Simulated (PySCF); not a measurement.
## Atomic calculation for O³⁺

System: O³⁺, configuration 1s2 2s2 2p1, multiplicity 2.
Method: unrestricted PBE, dyall-av2z, non-relativistic, point nucleus (PySCF).

**The input**
```python
from pyscf import gto, scf, dft, mp, cc
import basis_set_exchange as bse
mol = gto.M(atom="O 0 0 0", charge=3, spin=1, symmetry="D2h",
            basis=gto.basis.parse(bse.get_basis("dyall-av2z", elements=["O"], fmt="nwchem")))
mf = dft.UKS(mol, xc="PBE")
mf.irrep_nelec = {'Ag': (2, 2), 'B2u': (1, 0)}
mf.kernel()
```

The script is an equivalent of what the driver set up; the driver started from orbitals of its own, so the log can be shorter than this script's would be, and it computed the properties (radii, ⟨L²⟩, response) afterwards. It held the occupations shell by shell, which the script's counts by irreducible representation don't always enforce.

**The program's output (extracts)**
```
damping factor = 0
level_shift factor = 0
DIIS = <class 'pyscf.scf.diis.CDIIS'>
diis_start_cycle = 1
diis_space = 10
diis_damp = 0
SCF conv_tol = 1e-09
SCF conv_tol_grad = None
number electrons alpha = 3  beta = 2
XC functionals = PBE
    J. P. Perdew, K. Burke, and M. Ernzerhof.,  Phys. Rev. Lett. 77, 3865 (1996)
    J. P. Perdew, K. Burke, and M. Ernzerhof.,  Phys. Rev. Lett. 78, 1396 (1997)
    J. P. Perdew, K. Burke, and M. Ernzerhof.,  Phys. Rev. Lett. 77, 3865 (1996)
    J. P. Perdew, K. Burke, and M. Ernzerhof.,  Phys. Rev. Lett. 78, 1396 (1997)
cycle= 1 E= -71.1673343224026  delta_E= -0.00419  |g|= 0.00899  |ddm|= 0.0397
cycle= 2 E= -71.1673470843963  delta_E= -1.28e-05  |g|= 0.000639  |ddm|= 0.00253
cycle= 3 E= -71.1673471922213  delta_E= -1.08e-07  |g|= 6.14e-05  |ddm|= 0.000252
cycle= 4 E= -71.1673471932018  delta_E= -9.81e-10  |g|= 1.09e-05  |ddm|= 3.04e-05
converged SCF energy = -71.1673471932018  <S^2> = 0.75088993  2S+1 = 2.0008897
```

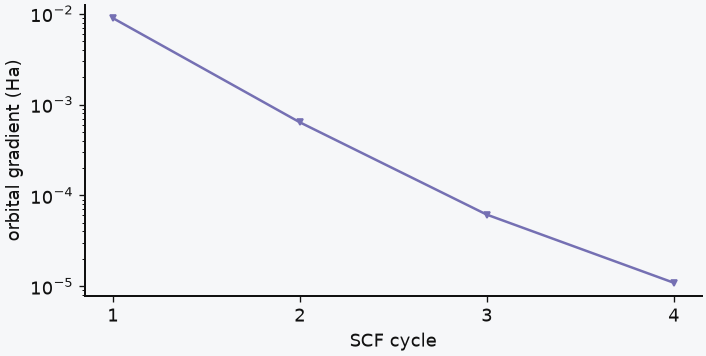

Convergence: orbital gradient against the SCF cycle. The residual falls at every step. It goes from 0.0090 to 1.1×10⁻⁵ in 4 steps.

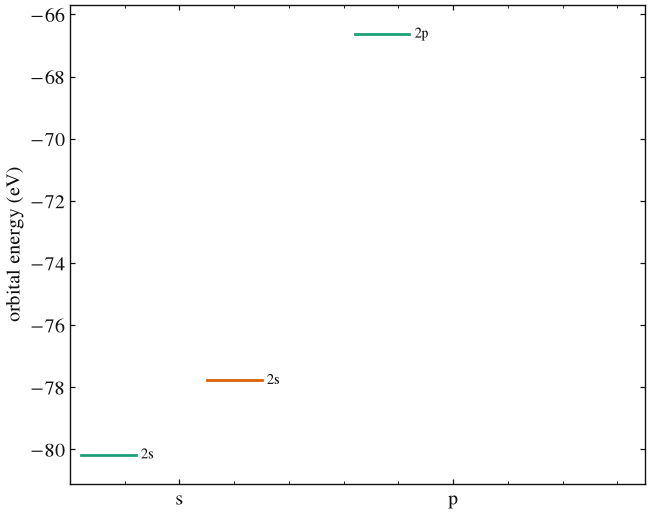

Orbital energies of the mean field, from the top down to −80.2 eV, by angular momentum, α spin at the left of each column and β at the right; ×n counts the orbitals under one label. The highest filled orbital is 2p α at −66.6 eV, the lowest empty one p α at −65.3 eV.

**Summary**

| quantity | value |
| --- | --- |
| outcome | converged |
| total energy | −71.167347 hartree |
| kinetic energy | 71.052858 hartree |
| ⟨S²⟩ | 0.751 |
| ⟨L²⟩ | 2.00 |
| SCF iterations | 4 |
| hardware | 1 CPU thread, shared host |
